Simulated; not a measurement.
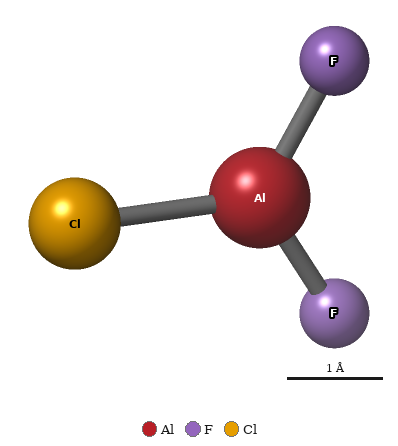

The starting structure (ball-and-stick view, seen at a tilt). Sticks mark near contacts. Bond lengths as drawn: Al–Cl 2.08 Å and Al–F 1.66 Å.

**Molecular dynamics of AlClF₂ (part 1 of 4)**

System: AlClF₂.
Method: RKS PBE-D4/def2-SVP.

It belongs to a series of runs on one base structure; here: dynamics from the start.

Log
```
Engine: dft, x86_64-unknown-linux-gnu
Functional definition: PBE
  parameter kappa = 0.804
  parameter beta = 0.06672455060314922
  exchange = pbe_x(kappa = kappa, mu = beta*pi^2/3)
  correlation = pbe_c(beta = beta)
684 factors; their error is unknown
mean field evaluation 1: about -24530.4131 eV, gradient 5.2e1 eV
mean field evaluation 2: about -24509.7246 eV, gradient 1.2e2 eV
mean field evaluation 4: about -24534.6723 eV, gradient 4.1e0 eV
mean field evaluation 8: about -24534.6696 eV, gradient 4.4e-2 eV
mean field -24534.66955515 eV, -901.6324759554 hartree, gradient 1.5e-5 eV, S^2 0.000000; 0 other end points of the search recorded, 0 dependent functions left out
the calculation of the forces begins
reference -24534.66959080 eV, -901.6324772655 hartree; 24, 24 occupied and 40, 40 virtual orbitals, 684 factors
md step     0: t =     0.00 fs  T =   400.0 K (target 400.0 K)  F+E_penalty+E_count = -24534.74743819 eV  E_kin = 0.103408 eV  conserved = -24534.64403019 eV  (25 SCF iters)
these checks for a lower state are left out or cut short: starts, cluster_reference, orbital_swaps, neighbouring_geometries, increment
684 factors; their error is unknown
mean field evaluation 16: about -24534.7129 eV, gradient 5.3e-1 eV
mean field -24534.66859538 eV, -901.6324406847 hartree, gradient 2.9e-5 eV, S^2 0.000000; 0 other end points of the search recorded, 0 dependent functions left out
the calculation of the forces begins
reference -24534.66863108 eV, -901.6324419964 hartree; 24, 24 occupied and 40, 40 virtual orbitals, 684 factors
md step     1: t =     1.00 fs  T =   396.4 K (target 400.0 K)  F+E_penalty+E_count = -24534.74650343 eV  E_kin = 0.102476 eV  conserved = -24534.64402755 eV  (25 SCF iters)
[... from here on the SCF iterations and repeated set-up lines of each step are left out, up to the last step ...]
md step     2: t =     2.00 fs  T =   386.6 K (target 400.0 K)  F+E_penalty+E_count = -24534.74395880 eV  E_kin = 0.099944 eV  conserved = -24534.64401512 eV  (25 SCF iters)
md step     3: t =     3.00 fs  T =   371.4 K (target 400.0 K)  F+E_penalty+E_count = -24534.74001097 eV  E_kin = 0.096018 eV  conserved = -24534.64399378 eV  (25 SCF iters)
md step     4: t =     4.00 fs  T =   352.2 K (target 400.0 K)  F+E_penalty+E_count = -24534.73500645 eV  E_kin = 0.091044 eV  conserved = -24534.64396566 eV  (25 SCF iters)
md step     5: t =     5.00 fs  T =   330.6 K (target 400.0 K)  F+E_penalty+E_count = -24534.72939713 eV  E_kin = 0.085471 eV  conserved = -24534.64393401 eV  (25 SCF iters)
md step     6: t =     6.00 fs  T =   308.7 K (target 400.0 K)  F+E_penalty+E_count = -24534.72368860 eV  E_kin = 0.079800 eV  conserved = -24534.64390283 eV  (25 SCF iters)
md step     7: t =     7.00 fs  T =   288.3 K (target 400.0 K)  F+E_penalty+E_count = -24534.71837737 eV  E_kin = 0.074526 eV  conserved = -24534.64387619 eV  (25 SCF iters)
md step     8: t =     8.00 fs  T =   271.0 K (target 400.0 K)  F+E_penalty+E_count = -24534.71388630 eV  E_kin = 0.070066 eV  conserved = -24534.64385769 eV  (25 SCF iters)
md step     9: t =     9.00 fs  T =   258.1 K (target 400.0 K)  F+E_penalty+E_count = -24534.71050873 eV  E_kin = 0.066714 eV  conserved = -24534.64384972 eV  (25 SCF iters)
md step    10: t =    10.00 fs  T =   249.9 K (target 400.0 K)  F+E_penalty+E_count = -24534.70837128 eV  E_kin = 0.064594 eV  conserved = -24534.64385303 eV  (25 SCF iters)
md step    11: t =    11.00 fs  T =   246.2 K (target 400.0 K)  F+E_penalty+E_count = -24534.70742194 eV  E_kin = 0.063656 eV  conserved = -24534.64386661 eV  (25 SCF iters)
md step    12: t =    12.00 fs  T =   246.4 K (target 400.0 K)  F+E_penalty+E_count = -24534.70744547 eV  E_kin = 0.063688 eV  conserved = -24534.64388794 eV  (25 SCF iters)
md step    13: t =    13.00 fs  T =   248.9 K (target 400.0 K)  F+E_penalty+E_count = -24534.70810242 eV  E_kin = 0.064355 eV  conserved = -24534.64391350 eV  (25 SCF iters)
md step    14: t =    14.00 fs  T =   252.4 K (target 400.0 K)  F+E_penalty+E_count = -24534.70898414 eV  E_kin = 0.065251 eV  conserved = -24534.64393940 eV  (25 SCF iters)
md step    15: t =    15.00 fs  T =   255.2 K (target 400.0 K)  F+E_penalty+E_count = -24534.70967349 eV  E_kin = 0.065964 eV  conserved = -24534.64396208 eV  (25 SCF iters)
md step    16: t =    16.00 fs  T =   255.8 K (target 400.0 K)  F+E_penalty+E_count = -24534.70980112 eV  E_kin = 0.066126 eV  conserved = -24534.64397882 eV  (26 SCF iters)
md step    17: t =    17.00 fs  T =   253.2 K (target 400.0 K)  F+E_penalty+E_count = -24534.70908910 eV  E_kin = 0.065460 eV  conserved = -24534.64398802 eV  (26 SCF iters)
md step    18: t =    18.00 fs  T =   246.8 K (target 400.0 K)  F+E_penalty+E_count = -24534.70737748 eV  E_kin = 0.063807 eV  conserved = -24534.64398924 eV  (26 SCF iters)
md step    19: t =    19.00 fs  T =   236.5 K (target 400.0 K)  F+E_penalty+E_count = -24534.70463257 eV  E_kin = 0.061131 eV  conserved = -24534.64398307 eV  (24 SCF iters)
md step    20: t =    20.00 fs  T =   222.5 K (target 400.0 K)  F+E_penalty+E_count = -24534.70093875 eV  E_kin = 0.057514 eV  conserved = -24534.64397086 eV  (26 SCF iters)
md step    21: t =    21.00 fs  T =   205.5 K (target 400.0 K)  F+E_penalty+E_count = -24534.69647819 eV  E_kin = 0.053135 eV  conserved = -24534.64395443 eV  (26 SCF iters)
md step    22: t =    22.00 fs  T =   186.6 K (target 400.0 K)  F+E_penalty+E_count = -24534.69150265 eV  E_kin = 0.048242 eV  conserved = -24534.64393578 eV  (26 SCF iters)
md step    23: t =    23.00 fs  T =   166.8 K (target 400.0 K)  F+E_penalty+E_count = -24534.68630226 eV  E_kin = 0.043124 eV  conserved = -24534.64391678 eV  (26 SCF iters)
md step    24: t =    24.00 fs  T =   147.3 K (target 400.0 K)  F+E_penalty+E_count = -24534.68117532 eV  E_kin = 0.038076 eV  conserved = -24534.64389911 eV  (26 SCF iters)
md step    25: t =    25.00 fs  T =   129.1 K (target 400.0 K)  F+E_penalty+E_count = -24534.67640119 eV  E_kin = 0.033375 eV  conserved = -24534.64388410 eV  (26 SCF iters)
md step    26: t =    26.00 fs  T =   113.2 K (target 400.0 K)  F+E_penalty+E_count = -24534.67221861 eV  E_kin = 0.029260 eV  conserved = -24534.64387271 eV  (26 SCF iters)
md step    27: t =    27.00 fs  T =   100.2 K (target 400.0 K)  F+E_penalty+E_count = -24534.66880960 eV  E_kin = 0.025911 eV  conserved = -24534.64386555 eV  (21 SCF iters)
md step    28: t =    28.00 fs  T =    90.7 K (target 400.0 K)  F+E_penalty+E_count = -24534.66628914 eV  E_kin = 0.023444 eV  conserved = -24534.64386290 eV  (22 SCF iters)
md step    29: t =    29.00 fs  T =    84.7 K (target 400.0 K)  F+E_penalty+E_count = -24534.66470019 eV  E_kin = 0.021904 eV  conserved = -24534.64386471 eV  (22 SCF iters)
md step    30: t =    30.00 fs  T =    82.3 K (target 400.0 K)  F+E_penalty+E_count = -24534.66401378 eV  E_kin = 0.021264 eV  conserved = -24534.64387082 eV  (25 SCF iters)
md step    31: t =    31.00 fs  T =    82.9 K (target 400.0 K)  F+E_penalty+E_count = -24534.66413286 eV  E_kin = 0.021428 eV  conserved = -24534.64388067 eV  (26 SCF iters)
md step    32: t =    32.00 fs  T =    86.0 K (target 400.0 K)  F+E_penalty+E_count = -24534.66490091 eV  E_kin = 0.022243 eV  conserved = -24534.64389351 eV  (25 SCF iters)
md step    33: t =    33.00 fs  T =    90.9 K (target 400.0 K)  F+E_penalty+E_count = -24534.66611435 eV  E_kin = 0.023508 eV  conserved = -24534.64390834 eV  (26 SCF iters)
md step    34: t =    34.00 fs  T =    96.7 K (target 400.0 K)  F+E_penalty+E_count = -24534.66753879 eV  E_kin = 0.024991 eV  conserved = -24534.64392392 eV  (26 SCF iters)
md step    35: t =    35.00 fs  T =   102.3 K (target 400.0 K)  F+E_penalty+E_count = -24534.66892907 eV  E_kin = 0.026449 eV  conserved = -24534.64393881 eV  (26 SCF iters)
md step    36: t =    36.00 fs  T =   107.0 K (target 400.0 K)  F+E_penalty+E_count = -24534.67005213 eV  E_kin = 0.027651 eV  conserved = -24534.64395154 eV  (26 SCF iters)
md step    37: t =    37.00 fs  T =   109.9 K (target 400.0 K)  F+E_penalty+E_count = -24534.67071114 eV  E_kin = 0.028401 eV  conserved = -24534.64396058 eV  (26 SCF iters)
md step    38: t =    38.00 fs  T =   110.5 K (target 400.0 K)  F+E_penalty+E_count = -24534.67076903 eV  E_kin = 0.028560 eV  conserved = -24534.64396467 eV  (25 SCF iters)
md step    39: t =    39.00 fs  T =   108.6 K (target 400.0 K)  F+E_penalty+E_count = -24534.67016790 eV  E_kin = 0.028070 eV  conserved = -24534.64396300 eV  (24 SCF iters)
md step    40: t =    40.00 fs  T =   104.3 K (target 400.0 K)  F+E_penalty+E_count = -24534.66894127 eV  E_kin = 0.026962 eV  conserved = -24534.64395541 eV  (25 SCF iters)
md step    41: t =    41.00 fs  T =    98.1 K (target 400.0 K)  F+E_penalty+E_count = -24534.66721540 eV  E_kin = 0.025359 eV  conserved = -24534.64394262 eV  (25 SCF iters)
md step    42: t =    42.00 fs  T =    90.8 K (target 398.8 K)  F+E_penalty+E_count = -24534.66519772 eV  E_kin = 0.023464 eV  conserved = -24534.64392619 eV  (25 SCF iters)
md step    43: t =    43.00 fs  T =    83.3 K (target 396.4 K)  F+E_penalty+E_count = -24534.66315171 eV  E_kin = 0.021538 eV  conserved = -24534.64390842 eV  (25 SCF iters)
md step    44: t =    44.00 fs  T =    76.8 K (target 394.0 K)  F+E_penalty+E_count = -24534.66136074 eV  E_kin = 0.019861 eV  conserved = -24534.64389199 eV  (25 SCF iters)
md step    45: t =    45.00 fs  T =    72.3 K (target 391.6 K)  F+E_penalty+E_count = -24534.66008627 eV  E_kin = 0.018693 eV  conserved = -24534.64387950 eV  (26 SCF iters)
md step    46: t =    46.00 fs  T =    70.5 K (target 389.2 K)  F+E_penalty+E_count = -24534.65952772 eV  E_kin = 0.018235 eV  conserved = -24534.64387283 eV  (26 SCF iters)
md step    47: t =    47.00 fs  T =    71.9 K (target 386.8 K)  F+E_penalty+E_count = -24534.65979278 eV  E_kin = 0.018597 eV  conserved = -24534.64387282 eV  (25 SCF iters)
md step    48: t =    48.00 fs  T =    76.5 K (target 384.4 K)  F+E_penalty+E_count = -24534.66088460 eV  E_kin = 0.019787 eV  conserved = -24534.64387894 eV  (25 SCF iters)
md step    49: t =    49.00 fs  T =    84.0 K (target 382.0 K)  F+E_penalty+E_count = -24534.66270959 eV  E_kin = 0.021719 eV  conserved = -24534.64388944 eV  (25 SCF iters)
md step    50: t =    50.00 fs  T =    93.7 K (target 379.6 K)  F+E_penalty+E_count = -24534.66510431 eV  E_kin = 0.024235 eV  conserved = -24534.64390170 eV  (25 SCF iters)
md step    51: t =    51.00 fs  T =   105.0 K (target 377.2 K)  F+E_penalty+E_count = -24534.66787530 eV  E_kin = 0.027149 eV  conserved = -24534.64391294 eV  (25 SCF iters)
md step    52: t =    52.00 fs  T =   117.1 K (target 374.8 K)  F+E_penalty+E_count = -24534.67084208 eV  E_kin = 0.030285 eV  conserved = -24534.64392085 eV  (25 SCF iters)
md step    53: t =    53.00 fs  T =   129.6 K (target 372.4 K)  F+E_penalty+E_count = -24534.67387295 eV  E_kin = 0.033515 eV  conserved = -24534.64392417 eV  (25 SCF iters)
md step    54: t =    54.00 fs  T =   142.3 K (target 370.0 K)  F+E_penalty+E_count = -24534.67690494 eV  E_kin = 0.036776 eV  conserved = -24534.64392296 eV  (25 SCF iters)
md step    55: t =    55.00 fs  T =   155.0 K (target 367.6 K)  F+E_penalty+E_count = -24534.67994394 eV  E_kin = 0.040076 eV  conserved = -24534.64391849 eV  (25 SCF iters)
md step    56: t =    56.00 fs  T =   168.1 K (target 365.2 K)  F+E_penalty+E_count = -24534.68304603 eV  E_kin = 0.043468 eV  conserved = -24534.64391284 eV  (25 SCF iters)
md step    57: t =    57.00 fs  T =   181.9 K (target 362.8 K)  F+E_penalty+E_count = -24534.68628630 eV  E_kin = 0.047027 eV  conserved = -24534.64390831 eV  (25 SCF iters)
md step    58: t =    58.00 fs  T =   196.6 K (target 360.4 K)  F+E_penalty+E_count = -24534.68972393 eV  E_kin = 0.050813 eV  conserved = -24534.64390675 eV  (25 SCF iters)
md step    59: t =    59.00 fs  T =   212.1 K (target 358.0 K)  F+E_penalty+E_count = -24534.69337307 eV  E_kin = 0.054841 eV  conserved = -24534.64390921 eV  (24 SCF iters)
md step    60: t =    60.00 fs  T =   228.5 K (target 355.6 K)  F+E_penalty+E_count = -24534.69718652 eV  E_kin = 0.059066 eV  conserved = -24534.64391562 eV  (25 SCF iters)
md step    61: t =    61.00 fs  T =   245.2 K (target 353.2 K)  F+E_penalty+E_count = -24534.70105531 eV  E_kin = 0.063381 eV  conserved = -24534.64392499 eV  (25 SCF iters)
md step    62: t =    62.00 fs  T =   261.6 K (target 350.8 K)  F+E_penalty+E_count = -24534.70482335 eV  E_kin = 0.067633 eV  conserved = -24534.64393565 eV  (25 SCF iters)
md step    63: t =    63.00 fs  T =   277.1 K (target 348.4 K)  F+E_penalty+E_count = -24534.70831228 eV  E_kin = 0.071644 eV  conserved = -24534.64394571 eV  (25 SCF iters)
md step    64: t =    64.00 fs  T =   291.0 K (target 346.0 K)  F+E_penalty+E_count = -24534.71135039 eV  E_kin = 0.075241 eV  conserved = -24534.64395349 eV  (25 SCF iters)
md step    65: t =    65.00 fs  T =   302.8 K (target 343.6 K)  F+E_penalty+E_count = -24534.71379905 eV  E_kin = 0.078284 eV  conserved = -24534.64395778 eV  (25 SCF iters)
md step    66: t =    66.00 fs  T =   312.1 K (target 341.2 K)  F+E_penalty+E_count = -24534.71557208 eV  E_kin = 0.080682 eV  conserved = -24534.64395806 eV  (25 SCF iters)
md step    67: t =    67.00 fs  T =   318.8 K (target 338.8 K)  F+E_penalty+E_count = -24534.71664534 eV  E_kin = 0.082405 eV  conserved = -24534.64395439 eV  (25 SCF iters)
md step    68: t =    68.00 fs  T =   322.9 K (target 336.4 K)  F+E_penalty+E_count = -24534.71705667 eV  E_kin = 0.083485 eV  conserved = -24534.64394735 eV  (25 SCF iters)
md step    69: t =    69.00 fs  T =   325.0 K (target 334.0 K)  F+E_penalty+E_count = -24534.71689770 eV  E_kin = 0.084008 eV  conserved = -24534.64393794 eV  (25 SCF iters)
md step    70: t =    70.00 fs  T =   325.3 K (target 331.6 K)  F+E_penalty+E_count = -24534.71630020 eV  E_kin = 0.084101 eV  conserved = -24534.64392726 eV  (26 SCF iters)
md step    71: t =    71.00 fs  T =   324.6 K (target 329.2 K)  F+E_penalty+E_count = -24534.71541979 eV  E_kin = 0.083915 eV  conserved = -24534.64391623 eV  (26 SCF iters)
md step    72: t =    72.00 fs  T =   323.4 K (target 326.8 K)  F+E_penalty+E_count = -24534.71442002 eV  E_kin = 0.083611 eV  conserved = -24534.64390578 eV  (25 SCF iters)
md step    73: t =    73.00 fs  T =   322.4 K (target 324.4 K)  F+E_penalty+E_count = -24534.71345776 eV  E_kin = 0.083345 eV  conserved = -24534.64389666 eV  (25 SCF iters)
md step    74: t =    74.00 fs  T =   322.0 K (target 322.0 K)  F+E_penalty+E_count = -24534.71267105 eV  E_kin = 0.083256 eV  conserved = -24534.64388938 eV  (25 SCF iters)
md step    75: t =    75.00 fs  T =   322.8 K (target 319.6 K)  F+E_penalty+E_count = -24534.71216986 eV  E_kin = 0.083454 eV  conserved = -24534.64388440 eV  (25 SCF iters)
md step    76: t =    76.00 fs  T =   325.0 K (target 317.2 K)  F+E_penalty+E_count = -24534.71202872 eV  E_kin = 0.084017 eV  conserved = -24534.64388198 eV  (25 SCF iters)
md step    77: t =    77.00 fs  T =   328.7 K (target 314.8 K)  F+E_penalty+E_count = -24534.71228140 eV  E_kin = 0.084981 eV  conserved = -24534.64388236 eV  (25 SCF iters)
md step    78: t =    78.00 fs  T =   334.0 K (target 312.4 K)  F+E_penalty+E_count = -24534.71291663 eV  E_kin = 0.086337 eV  conserved = -24534.64388567 eV  (25 SCF iters)
md step    79: t =    79.00 fs  T =   340.5 K (target 310.0 K)  F+E_penalty+E_count = -24534.71387538 eV  E_kin = 0.088031 eV  conserved = -24534.64389197 eV  (24 SCF iters)
md step    80: t =    80.00 fs  T =   348.0 K (target 307.6 K)  F+E_penalty+E_count = -24534.71504984 eV  E_kin = 0.089955 eV  conserved = -24534.64390112 eV  (26 SCF iters)
md step    81: t =    81.00 fs  T =   355.7 K (target 305.2 K)  F+E_penalty+E_count = -24534.71628574 eV  E_kin = 0.091958 eV  conserved = -24534.64391274 eV  (26 SCF iters)
md step    82: t =    82.00 fs  T =   363.0 K (target 302.8 K)  F+E_penalty+E_count = -24534.71738912 eV  E_kin = 0.093844 eV  conserved = -24534.64392602 eV  (25 SCF iters)
md step    83: t =    83.00 fs  T =   369.0 K (target 300.4 K)  F+E_penalty+E_count = -24534.71813937 eV  E_kin = 0.095393 eV  conserved = -24534.64393970 eV  (25 SCF iters)
md step    84: t =    84.00 fs  T =   372.8 K (target 298.0 K)  F+E_penalty+E_count = -24534.71830930 eV  E_kin = 0.096374 eV  conserved = -24534.64395217 eV  (25 SCF iters)
md step    85: t =    85.00 fs  T =   373.6 K (target 295.6 K)  F+E_penalty+E_count = -24534.71769169 eV  E_kin = 0.096577 eV  conserved = -24534.64396143 eV  (25 SCF iters)
md step    86: t =    86.00 fs  T =   370.7 K (target 293.2 K)  F+E_penalty+E_count = -24534.71613068 eV  E_kin = 0.095839 eV  conserved = -24534.64396548 eV  (25 SCF iters)
md step    87: t =    87.00 fs  T =   363.9 K (target 290.8 K)  F+E_penalty+E_count = -24534.71355364 eV  E_kin = 0.094081 eV  conserved = -24534.64396252 eV  (25 SCF iters)
md step    88: t =    88.00 fs  T =   353.3 K (target 288.4 K)  F+E_penalty+E_count = -24534.70999846 eV  E_kin = 0.091334 eV  conserved = -24534.64395159 eV  (25 SCF iters)
md step    89: t =    89.00 fs  T =   339.4 K (target 286.0 K)  F+E_penalty+E_count = -24534.70562899 eV  E_kin = 0.087754 eV  conserved = -24534.64393280 eV  (25 SCF iters)
md step    90: t =    90.00 fs  T =   323.5 K (target 283.6 K)  F+E_penalty+E_count = -24534.70073305 eV  E_kin = 0.083622 eV  conserved = -24534.64390764 eV  (25 SCF iters)
md step    91: t =    91.00 fs  T =   306.8 K (target 281.2 K)  F+E_penalty+E_count = -24534.69569895 eV  E_kin = 0.079322 eV  conserved = -24534.64387902 eV  (25 SCF iters)
md step    92: t =    92.00 fs  T =   291.2 K (target 278.8 K)  F+E_penalty+E_count = -24534.69097038 eV  E_kin = 0.075293 eV  conserved = -24534.64385088 eV  (25 SCF iters)
md step    93: t =    93.00 fs  T =   278.4 K (target 276.4 K)  F+E_penalty+E_count = -24534.68698473 eV  E_kin = 0.071974 eV  conserved = -24534.64382765 eV  (25 SCF iters)
md step    94: t =    94.00 fs  T =   269.7 K (target 274.0 K)  F+E_penalty+E_count = -24534.68410446 eV  E_kin = 0.069730 eV  conserved = -24534.64381334 eV  (25 SCF iters)
md step    95: t =    95.00 fs  T =   266.1 K (target 271.6 K)  F+E_penalty+E_count = -24534.68255398 eV  E_kin = 0.068795 eV  conserved = -24534.64381076 eV  (25 SCF iters)
md step    96: t =    96.00 fs  T =   267.8 K (target 269.2 K)  F+E_penalty+E_count = -24534.68237516 eV  E_kin = 0.069221 eV  conserved = -24534.64382082 eV  (25 SCF iters)
md step    97: t =    97.00 fs  T =   274.1 K (target 266.8 K)  F+E_penalty+E_count = -24534.68341120 eV  E_kin = 0.070864 eV  conserved = -24534.64384243 eV  (25 SCF iters)
md step    98: t =    98.00 fs  T =   283.9 K (target 264.4 K)  F+E_penalty+E_count = -24534.68532274 eV  E_kin = 0.073396 eV  conserved = -24534.64387249 eV  (25 SCF iters)
md step    99: t =    99.00 fs  T =   295.3 K (target 262.0 K)  F+E_penalty+E_count = -24534.68763396 eV  E_kin = 0.076352 eV  conserved = -24534.64390658 eV  (24 SCF iters)
md step   100: t =   100.00 fs  T =   306.3 K (target 259.6 K)  F+E_penalty+E_count = -24534.68979977 eV  E_kin = 0.079193 eV  conserved = -24534.64393982 eV  (25 SCF iters)
```

Time and hardware: the PBE-D4/def2-SVP dynamics run behind this (4 atoms in its input) needed 98 s of wall time on one thread of Intel Xeon 6975P-C (Granite Rapids), with a peak memory of 0.12 GiB. The command was `dft run input.yaml --threads 1 --pin off --max-ram 2048MiB --backend cpu --events-out ev --progress --plain --runs-dir out`. The host was shared, so the time is rough. The program was a development build.
